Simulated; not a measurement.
Geometry relaxation of Nb2N (part 1 of 2)

System: Nb2N (slab, 6 atoms in the cell).
Method: DFT PBE+D3(BJ), scalar-relativistic, plane waves, PAW, PAW set soft_1, no spin polarisation.

The input holds or restrains some coordinates. Forces given for the steps count only the free coordinates.

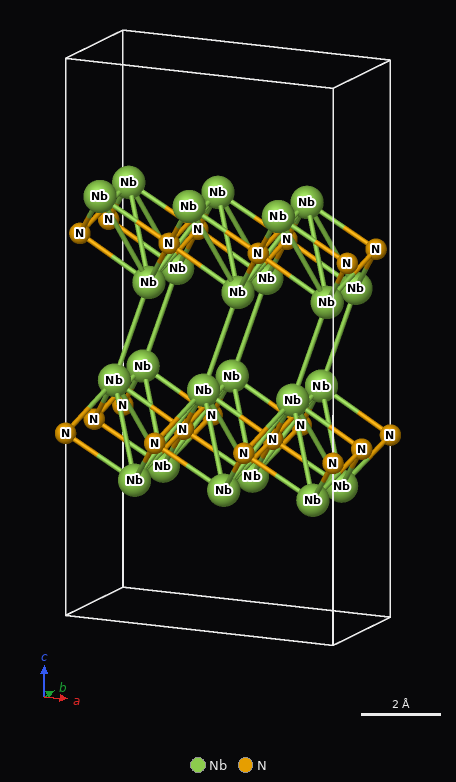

*The structure as given in the input (ball-and-stick view of the 3 × 2 repeat of the cell, with the vacuum cut short, seen slightly off an axis). An atom can appear more than once, as a periodic image.*

**Input file**
```yaml
crystal:
  lattice:
    - [3.1149508251, 0.0, 0.0]
    - [-1.5574754126, 2.6976265461, 0.0]
    - [0.0, 0.0, 22.0289403215]
  atoms:
    - { symbol: Nb, position: [0.3333333333, 0.6666666667, 0.310883328] }
    - { symbol: Nb, position: [0.6666666667, 0.3333333333, 0.2042767348] }
    - { symbol: "N", position: [0.0, 0.0, 0.2563753096] }
    - { symbol: Nb, position: [0.3333333333, 1.1666666667, 0.5318993183] }
    - { symbol: Nb, position: [0.6666666667, 0.8333333333, 0.4252920252] }
    - { symbol: "N", position: [0.0, 0.5, 0.4798003224] }
basis:
  ecutwfc: 420
kpoints:
  mp_grid: { grid: [12, 12, 1] }
hamiltonian:
  xc: pbe
  pseudopotentials: { kind: paw, paw: { folder: soft_1 } }
  dispersion: d3bj
scf:
  occupations: { method: gaussian, width: 0.1 }
output:
  forces: true
  eigenvalues: true
  write_density: true
  write_potential: true
  elf: true
  volumetric_format: npy
relax:
  adjacent_minimum: "off"
  f_tol: 0.003
  max_steps: 20
  constraints: [{ site: 1 }, { sites: [0, 2, 3, 4, 5], fix: xy }]
efield:
  axis: 3
  dipole_correction: true
  ramp_width: 0.04
```

Run on 1 thread of Intel Xeon (Granite Rapids), 32 GiB of memory available, shared host.

Launch command:
```bash
dft run input.yaml --threads 1 --pin off --max-ram 3072MiB --backend cpu --events-out ev --progress --plain --runs-dir out
```

**Log**
```
Engine: dft, x86_64-unknown-linux-gnu
Pseudopotentials: kind: paw
Pseudopotential: Nb, paw, valence charge 13, recommended cutoff 420 eV (normal), [file]
Pseudopotential: N, paw, valence charge 5, recommended cutoff 420 eV (normal), [file]
Functional definition: PBE
  parameter kappa = 0.804
  parameter beta = 0.06672455060314922
  exchange = pbe_x(kappa = kappa, mu = beta*pi^2/3)
  correlation = pbe_c(beta = beta)
Crystal: 6 atoms, lattice volume = 185.109 Å³
Basis set: ecut = 420 eV, 3577 PW (Γ), exchange–correlation on 48×48×300 points (8 copies of the dense FFT grid, shifted against one another)
Bands: 38, of which v1, the nominal top of the filled ones, is band 31 counted from 1 (30 counted from 0)
Symmetry: 2 space group operations
k-points: 43 of 144 (time reversal used)
Non-local potential: Nb, projectors of the file, l = 0: 3, l = 1: 2, l = 2: 2, l = 3: 1
Non-local potential: N, projectors of the file, l = 0: 2, l = 1: 2, l = 2: 1
PAW form: soft (Blöchl's): semilocal exchange-correlation on the pseudo side does not see the compensation charge
PAW one-centre angular grid: Nb, 590 points (default); XC on 64 Gauss nodes
PAW one-centre angular grid: N, 110 points (default); XC on 64 Gauss nodes
Initial density: superposition of atomic densities (neutral atoms: chi_scale 0, normalization atom)
Initial wavefunctions: pseudopotential atomic-orbital guess
Functional: x = pbe(κ = 0.804, μ = 0.2195149727645171), c = pbe(β = 0.06672455060314922)
SCF iter   1: F=—  HF=-18989.476828 eV  |F-HF|=—  |Δ(HF+E_count)|=         —  Δρ=1.09e-1  dr2=4.82e1  ethr=3.10e-3  p=0.000 e·Å  D=4.79e-7 V/Å  ΔV_dip=-0.00 eV  dr2_dipole=1.56e-7  V_vac-E_F(+/−)=5.88/5.88 eV  ⟨swp⟩=8.1  Hψ=8253  notcnv=0
efield: sawtooth ramp at fractional position 0.8481 (placed from the atoms, in the widest stretch of the axis that holds none; the zero of the levels goes with the place), width 0.0400; the density the first Hamiltonian is built on has a dipole p = 0.000 e·Å; the dipole correction subtracts the counter field D = 4.79e-7 V/Å, which shifts the + side's vacuum level by -0.00 eV against the − side's; the planar-averaged density in the ramp window peaks in size at 4.0e-6 e/Å³
preconditioner: auto → LDOS  [metal: Δε(μ)=0.001 eV  Ē_g=8.534 eV  σ=0.100 eV  W_gap=0.01  n_scr=14 (ndim 8)  ℏωp=14.9 eV  f_vac=0.485  D(μ)=6.95/eV (n_scr^D=72)  β→1.0]
SCF iter   2: F=—  HF=-18981.000473 eV  |F-HF|=—  |Δ(HF+E_count)|=    8.48e0  Δρ=3.26e-2  dr2=1.69e0  ethr=3.10e-3  p=0.000 e·Å  D=6.34e-5 V/Å  ΔV_dip=-0.00 eV  dr2_dipole=2.93e-4  V_vac-E_F(+/−)=4.98/4.98 eV  ⟨swp⟩=4.2  Hψ=4598  notcnv=0  defer=42
SCF iter   3: F=—  HF=-18981.315135 eV  |F-HF|=—  |Δ(HF+E_count)|=   3.15e-1  Δρ=1.41e-2  dr2=4.89e-1  ethr=2.73e-3  p=-0.001 e·Å  D=-4.92e-4 V/Å  ΔV_dip=0.01 eV  dr2_dipole=9.18e-4  V_vac-E_F(+/−)=4.72/4.71 eV  ⟨swp⟩=3.0  Hψ=3433  notcnv=0  defer=46
SCF iter   4: F=—  HF=-18981.195986 eV  |F-HF|=—  |Δ(HF+E_count)|=   1.19e-1  Δρ=5.23e-3  dr2=5.16e-2  ethr=7.89e-4  p=-0.000 e·Å  D=-5.80e-5 V/Å  ΔV_dip=0.00 eV  dr2_dipole=3.58e-4  V_vac-E_F(+/−)=4.76/4.76 eV  ⟨swp⟩=3.3  Hψ=3341  notcnv=0  defer=49
SCF iter   5: F=—  HF=-18981.183024 eV  |F-HF|=—  |Δ(HF+E_count)|=   1.30e-2  Δρ=1.72e-3  dr2=1.09e-2  ethr=8.32e-5  p=-0.000 e·Å  D=-9.14e-5 V/Å  ΔV_dip=0.00 eV  dr2_dipole=5.07e-5  V_vac-E_F(+/−)=4.76/4.76 eV  ⟨swp⟩=2.3  Hψ=2900  notcnv=0  defer=49
SCF iter   6: F=—  HF=-18981.181571 eV  |F-HF|=—  |Δ(HF+E_count)|=   1.45e-3  Δρ=4.87e-4  dr2=1.22e-3  ethr=1.75e-5  p=-0.000 e·Å  D=-5.15e-5 V/Å  ΔV_dip=0.00 eV  dr2_dipole=1.17e-5  V_vac-E_F(+/−)=4.76/4.76 eV  ⟨swp⟩=2.1  Hψ=2168  notcnv=0  defer=49
SCF iter   7: F=—  HF=-18981.181555 eV  |F-HF|=—  |Δ(HF+E_count)|=   1.57e-5  Δρ=1.85e-4  dr2=2.14e-4  ethr=1.98e-6  p=-0.000 e·Å  D=-8.10e-6 V/Å  ΔV_dip=0.00 eV  dr2_dipole=7.60e-7  V_vac-E_F(+/−)=4.75/4.75 eV  ⟨swp⟩=2.2  Hψ=2419  notcnv=0  defer=49
SCF iter   8: F=—  HF=-18981.181385 eV  |F-HF|=—  |Δ(HF+E_count)|=   1.70e-4  Δρ=5.34e-5  dr2=1.37e-5  ethr=3.45e-7  p=-0.000 e·Å  D=-7.61e-6 V/Å  ΔV_dip=0.00 eV  dr2_dipole=1.73e-8  V_vac-E_F(+/−)=4.75/4.75 eV  ⟨swp⟩=2.6  Hψ=2506  notcnv=0  defer=50
SCF iter   9: F=—  HF=-18981.181386 eV  |F-HF|=—  |Δ(HF+E_count)|=   9.39e-7  Δρ=1.33e-5  dr2=1.12e-6  ethr=2.21e-8  p=0.000 e·Å  D=1.16e-6 V/Å  ΔV_dip=-0.00 eV  dr2_dipole=2.88e-10  V_vac-E_F(+/−)=4.74/4.74 eV  ⟨swp⟩=2.3  Hψ=2380  notcnv=0  defer=50
SCF iter  10: F=-18981.181386 eV  HF=-18981.181386 eV  |F-HF|=4.70e-8  |Δ(HF+E_count)|=   1.80e-7  Δρ=3.65e-6  dr2=2.58e-8  ethr=3.63e-10  p=-0.000 e·Å  D=-4.44e-7 V/Å  ΔV_dip=0.00 eV  dr2_dipole=5.75e-11  V_vac-E_F(+/−)=4.74/4.74 eV  ⟨swp⟩=21.8  Hψ=16607  notcnv=0
SCF 1 converged in 10 iterations: F = -18981.181386 eV  dr2 = 2.58e-8
  greatest PAW one-centre occupation: 0.998 electrons in one spin orbital (limit 2), on the Nb atom at site 4 (counted from 0), in its partial waves of l = 0
relax step   1: F+E_penalty+E_count = -18981.18138638 eV  Δ(F+E_penalty+E_count) = +0.000e0 eV  max|allowed force component| = 3.887e-1 eV/Å  Δτ_max = 0.0000 Å  (10 SCF iters, dr2 threshold 2.25e-7 eV, accepted)
Initial density: handed on by an earlier stage of this run
Initial wavefunctions: those handed on with the density
iter 1 solved again at ethr=2.18e-3 eV; its pass at ethr=3.10e-3 eV (dr2=1.35e0 eV) is discarded
SCF iter   1: F=—  HF=-18981.240092 eV  |F-HF|=—  |Δ(HF+E_count)|=         —  Δρ=1.18e-2  dr2=1.39e0  ethr=2.18e-3  p=-0.000 e·Å  D=-2.15e-6 V/Å  ΔV_dip=0.00 eV  dr2_dipole=1.44e-1  V_vac-E_F(+/−)=4.70/4.70 eV  ⟨swp⟩=1.0  Hψ=6441  notcnv=0  defer=40
efield: sawtooth ramp at fractional position 0.8481 (handed on by an earlier solve), width 0.0400; the density the first Hamiltonian is built on has a dipole p = -0.000 e·Å; the dipole correction subtracts the counter field D = -2.15e-6 V/Å, which shifts the + side's vacuum level by +0.00 eV against the − side's; the planar-averaged density in the ramp window peaks in size at 5.8e-6 e/Å³
preconditioner: auto → LDOS  [metal: Δε(μ)=0.008 eV  Ē_g=6.851 eV  σ=0.100 eV  W_gap=0.05  n_scr=14 (ndim 8)  ℏωp=14.9 eV  f_vac=0.482  D(μ)=5.76/eV (n_scr^D=34)  β→1.0]
SCF iter   2: F=—  HF=-18981.196646 eV  |F-HF|=—  |Δ(HF+E_count)|=   4.34e-2  Δρ=5.82e-3  dr2=1.64e-1  ethr=2.18e-3  p=0.001 e·Å  D=1.04e-3 V/Å  ΔV_dip=-0.02 eV  dr2_dipole=2.02e-3  V_vac-E_F(+/−)=4.70/4.72 eV  ⟨swp⟩=2.3  Hψ=2405  notcnv=0  defer=40
SCF iter   3: F=—  HF=-18981.173407 eV  |F-HF|=—  |Δ(HF+E_count)|=   2.32e-2  Δρ=2.92e-3  dr2=9.77e-2  ethr=2.65e-4  p=-0.001 e·Å  D=-6.40e-4 V/Å  ΔV_dip=0.01 eV  dr2_dipole=5.62e-3  V_vac-E_F(+/−)=4.75/4.73 eV  ⟨swp⟩=3.4  Hψ=3556  notcnv=0  defer=43
SCF iter   4: F=—  HF=-18981.169017 eV  |F-HF|=—  |Δ(HF+E_count)|=   4.39e-3  Δρ=1.29e-3  dr2=1.56e-2  ethr=1.58e-4  p=-0.001 e·Å  D=-7.12e-4 V/Å  ΔV_dip=0.02 eV  dr2_dipole=1.14e-3  V_vac-E_F(+/−)=4.76/4.74 eV  ⟨swp⟩=1.2  Hψ=1688  notcnv=0  defer=44
SCF iter   5: F=—  HF=-18981.168298 eV  |F-HF|=—  |Δ(HF+E_count)|=   7.20e-4  Δρ=3.16e-4  dr2=9.36e-4  ethr=2.52e-5  p=-0.000 e·Å  D=-3.31e-4 V/Å  ΔV_dip=0.01 eV  dr2_dipole=9.66e-6  V_vac-E_F(+/−)=4.75/4.74 eV  ⟨swp⟩=1.7  Hψ=1868  notcnv=0  defer=46
SCF iter   6: F=—  HF=-18981.168210 eV  |F-HF|=—  |Δ(HF+E_count)|=   8.72e-5  Δρ=1.00e-4  dr2=4.12e-5  ethr=1.51e-6  p=-0.000 e·Å  D=-6.84e-5 V/Å  ΔV_dip=0.00 eV  dr2_dipole=9.94e-7  V_vac-E_F(+/−)=4.74/4.74 eV  ⟨swp⟩=2.1  Hψ=2376  notcnv=0  defer=50
iter 7 did not close the SCF: its close was put off until two iterations running show no level that it waits for move by more than its bar (scf_convergence_deferred on its scf_iter line)
SCF iter   7: F=-18981.168214 eV  HF=-18981.168216 eV  |F-HF|=2.18e-6  |Δ(HF+E_count)|=   5.98e-6  Δρ=3.22e-5  dr2=3.40e-6  ethr=1.52e-8  p=-0.000 e·Å  D=-6.04e-5 V/Å  ΔV_dip=0.00 eV  dr2_dipole=5.61e-7  V_vac-E_F(+/−)=4.74/4.74 eV  ⟨swp⟩=21.7  Hψ=18801  notcnv=0
iter 8 did not close the SCF: its close was put off until two iterations running show no level that it waits for move by more than its bar (scf_convergence_deferred on its scf_iter line)
SCF iter   8: F=-18981.168217 eV  HF=-18981.168217 eV  |F-HF|=1.78e-7  |Δ(HF+E_count)|=   5.69e-7  Δρ=1.23e-5  dr2=4.54e-7  ethr=5.49e-9  p=-0.000 e·Å  D=-4.18e-5 V/Å  ΔV_dip=0.00 eV  dr2_dipole=1.10e-8  V_vac-E_F(+/−)=4.74/4.74 eV  ⟨swp⟩=10.8  Hψ=14639  notcnv=0
SCF iter   9: F=-18981.168217 eV  HF=-18981.168217 eV  |F-HF|=1.37e-7  |Δ(HF+E_count)|=   8.13e-8  Δρ=6.04e-6  dr2=1.53e-7  ethr=7.33e-10  p=-0.000 e·Å  D=-3.84e-5 V/Å  ΔV_dip=0.00 eV  dr2_dipole=1.44e-8  V_vac-E_F(+/−)=4.74/4.74 eV  ⟨swp⟩=9.7  Hψ=13945  notcnv=0
SCF 2 converged in 9 iterations: F = -18981.168217 eV  dr2 = 1.53e-7
  greatest PAW one-centre occupation: 0.998 electrons in one spin orbital (limit 2), on the Nb atom at site 0 (counted from 0), in its partial waves of l = 0
relax step   2: F+E_penalty+E_count = -18981.16821682 eV  Δ(F+E_penalty+E_count) = +1.317e-2 eV  max|allowed force component| = 3.454e-1 eV/Å  Δτ_max = 0.1313 Å  (9 SCF iters, dr2 threshold 9.45e-6 eV, rejected (line search))
iter 1 solved again at ethr=1.84e-3 eV; its pass at ethr=3.10e-3 eV (dr2=1.14e0 eV) is discarded
SCF iter   1: F=—  HF=-18981.233039 eV  |F-HF|=—  |Δ(HF+E_count)|=         —  Δρ=8.87e-3  dr2=9.57e-1  ethr=1.84e-3  p=-0.000 e·Å  D=-3.70e-5 V/Å  ΔV_dip=0.00 eV  dr2_dipole=2.34e-1  V_vac-E_F(+/−)=4.75/4.75 eV  ⟨swp⟩=1.1  Hψ=5831  notcnv=0  defer=47
efield: sawtooth ramp at fractional position 0.8481 (handed on by an earlier solve), width 0.0400; the density the first Hamiltonian is built on has a dipole p = -0.000 e·Å; the dipole correction subtracts the counter field D = -3.70e-5 V/Å, which shifts the + side's vacuum level by +0.00 eV against the − side's; the planar-averaged density in the ramp window peaks in size at 2.6e-6 e/Å³
preconditioner: auto → LDOS  [metal: Δε(μ)=0.010 eV  Ē_g=6.882 eV  σ=0.100 eV  W_gap=0.05  n_scr=14 (ndim 8)  ℏωp=14.9 eV  f_vac=0.486  D(μ)=7.01/eV (n_scr^D=72)  β→1.0]
SCF iter   2: F=—  HF=-18981.203986 eV  |F-HF|=—  |Δ(HF+E_count)|=   2.91e-2  Δρ=3.86e-3  dr2=1.16e-1  ethr=1.54e-3  p=-0.001 e·Å  D=-1.35e-3 V/Å  ΔV_dip=0.03 eV  dr2_dipole=2.83e-2  V_vac-E_F(+/−)=4.78/4.75 eV  ⟨swp⟩=2.5  Hψ=2178  notcnv=0  defer=48
SCF iter   3: F=—  HF=-18981.197118 eV  |F-HF|=—  |Δ(HF+E_count)|=   6.87e-3  Δρ=2.99e-3  dr2=6.31e-2  ethr=1.87e-4  p=0.001 e·Å  D=1.40e-3 V/Å  ΔV_dip=-0.03 eV  dr2_dipole=1.95e-3  V_vac-E_F(+/−)=4.71/4.74 eV  ⟨swp⟩=3.1  Hψ=3404  notcnv=0  defer=49
SCF iter   4: F=—  HF=-18981.191020 eV  |F-HF|=—  |Δ(HF+E_count)|=   6.10e-3  Δρ=5.89e-4  dr2=1.49e-3  ethr=1.02e-4  p=0.001 e·Å  D=5.92e-4 V/Å  ΔV_dip=-0.01 eV  dr2_dipole=1.53e-4  V_vac-E_F(+/−)=4.72/4.74 eV  ⟨swp⟩=2.6  Hψ=2340  notcnv=0  defer=49
SCF iter   5: F=—  HF=-18981.191034 eV  |F-HF|=—  |Δ(HF+E_count)|=   1.38e-5  Δρ=2.39e-4  dr2=4.22e-4  ethr=2.40e-6  p=0.000 e·Å  D=3.20e-4 V/Å  ΔV_dip=-0.01 eV  dr2_dipole=5.15e-6  V_vac-E_F(+/−)=4.73/4.74 eV  ⟨swp⟩=2.6  Hψ=2667  notcnv=0  defer=47
SCF iter   6: F=—  HF=-18981.191028 eV  |F-HF|=—  |Δ(HF+E_count)|=   5.58e-6  Δρ=5.37e-5  dr2=8.48e-6  ethr=6.81e-7  p=0.000 e·Å  D=1.87e-4 V/Å  ΔV_dip=-0.00 eV  dr2_dipole=1.31e-6  V_vac-E_F(+/−)=4.73/4.74 eV  ⟨swp⟩=2.1  Hψ=1981  notcnv=0  defer=47
SCF iter   7: F=—  HF=-18981.190887 eV  |F-HF|=—  |Δ(HF+E_count)|=   1.41e-4  Δρ=1.92e-5  dr2=1.17e-6  ethr=1.37e-8  p=0.000 e·Å  D=7.92e-5 V/Å  ΔV_dip=-0.00 eV  dr2_dipole=8.97e-8  V_vac-E_F(+/−)=4.74/4.74 eV  ⟨swp⟩=3.1  Hψ=3229  notcnv=0  defer=50
SCF iter   8: F=—  HF=-18981.190887 eV  |F-HF|=—  |Δ(HF+E_count)|=   4.01e-7  Δρ=6.83e-6  dr2=2.13e-7  ethr=1.88e-9  p=0.000 e·Å  D=2.58e-5 V/Å  ΔV_dip=-0.00 eV  dr2_dipole=1.22e-8  V_vac-E_F(+/−)=4.74/4.74 eV  ⟨swp⟩=2.7  Hψ=2728  notcnv=0  defer=50
SCF iter   9: F=-18981.190887 eV  HF=-18981.190887 eV  |F-HF|=6.92e-9  |Δ(HF+E_count)|=   7.39e-8  Δρ=1.91e-6  dr2=1.94e-8  ethr=1.61e-10  p=0.000 e·Å  D=1.01e-5 V/Å  ΔV_dip=-0.00 eV  dr2_dipole=2.61e-9  V_vac-E_F(+/−)=4.74/4.74 eV  ⟨swp⟩=19.3  Hψ=14917  notcnv=0
SCF 3 converged in 9 iterations: F = -18981.190887 eV  dr2 = 1.94e-8
relax step   3: F+E_penalty+E_count = -18981.19088740 eV  Δ(F+E_penalty+E_count) = -9.501e-3 eV  max|allowed force component| = 5.533e-2 eV/Å  Δτ_max = 0.0388 Å  (9 SCF iters, dr2 threshold 1.00e-7 eV, accepted)
SCF iter   1: F=—  HF=-18981.191313 eV  |F-HF|=—  |Δ(HF+E_count)|=         —  Δρ=4.70e-4  dr2=2.42e-3  ethr=3.13e-5  p=0.000 e·Å  D=1.00e-5 V/Å  ΔV_dip=-0.00 eV  dr2_dipole=1.70e-4  V_vac-E_F(+/−)=4.74/4.74 eV  ⟨swp⟩=2.0  Hψ=2473  notcnv=0
efield: sawtooth ramp at fractional position 0.8481 (handed on by an earlier solve), width 0.0400; the density the first Hamiltonian is built on has a dipole p = 0.000 e·Å; the dipole correction subtracts the counter field D = 1.00e-5 V/Å, which shifts the + side's vacuum level by -0.00 eV against the − side's; the planar-averaged density in the ramp window peaks in size at 2.0e-6 e/Å³
preconditioner: auto → LDOS  [metal: Δε(μ)=0.011 eV  Ē_g=6.864 eV  σ=0.100 eV  W_gap=0.06  n_scr=14 (ndim 8)  ℏωp=14.9 eV  f_vac=0.486  D(μ)=6.75/eV (n_scr^D=60)  β→1.0]
SCF iter   2: F=—  HF=-18981.191237 eV  |F-HF|=—  |Δ(HF+E_count)|=   7.60e-5  Δρ=1.61e-4  dr2=3.20e-4  ethr=3.90e-6  p=0.000 e·Å  D=5.82e-5 V/Å  ΔV_dip=-0.00 eV  dr2_dipole=1.94e-5  V_vac-E_F(+/−)=4.74/4.74 eV  ⟨swp⟩=1.3  Hψ=2003  notcnv=0
SCF iter   3: F=—  HF=-18981.191224 eV  |F-HF|=—  |Δ(HF+E_count)|=   1.29e-5  Δρ=1.29e-4  dr2=1.16e-4  ethr=5.15e-7  p=-0.000 e·Å  D=-5.35e-5 V/Å  ΔV_dip=0.00 eV  dr2_dipole=6.04e-7  V_vac-E_F(+/−)=4.74/4.74 eV  ⟨swp⟩=2.3  Hψ=2563  notcnv=0
SCF iter   4: F=—  HF=-18981.191069 eV  |F-HF|=—  |Δ(HF+E_count)|=   1.54e-4  Δρ=2.61e-5  dr2=1.98e-6  ethr=1.87e-7  p=-0.000 e·Å  D=-1.76e-5 V/Å  ΔV_dip=0.00 eV  dr2_dipole=5.29e-8  V_vac-E_F(+/−)=4.74/4.74 eV  ⟨swp⟩=2.4  Hψ=2410  notcnv=0
SCF iter   5: F=—  HF=-18981.191069 eV  |F-HF|=—  |Δ(HF+E_count)|=   1.30e-7  Δρ=1.04e-5  dr2=7.65e-7  ethr=3.09e-10  p=-0.000 e·Å  D=-9.91e-6 V/Å  ΔV_dip=0.00 eV  dr2_dipole=1.33e-8  V_vac-E_F(+/−)=4.74/4.74 eV  ⟨swp⟩=17.6  Hψ=16092  notcnv=0
SCF iter   6: F=-18981.191069 eV  HF=-18981.191069 eV  |F-HF|=5.68e-9  |Δ(HF+E_count)|=   6.23e-8  Δρ=2.96e-6  dr2=4.03e-8  ethr=3.09e-10  p=-0.000 e·Å  D=-7.67e-6 V/Å  ΔV_dip=0.00 eV  dr2_dipole=8.60e-9  V_vac-E_F(+/−)=4.74/4.74 eV  ⟨swp⟩=9.3  Hψ=13111  notcnv=0
SCF 4 converged in 6 iterations: F = -18981.191069 eV  dr2 = 4.03e-8
relax step   4: F+E_penalty+E_count = -18981.19106919 eV  Δ(F+E_penalty+E_count) = -1.818e-4 eV  max|allowed force component| = 5.455e-3 eV/Å  Δτ_max = 0.0054 Å  (6 SCF iters, dr2 threshold 1.91e-7 eV, accepted)
```
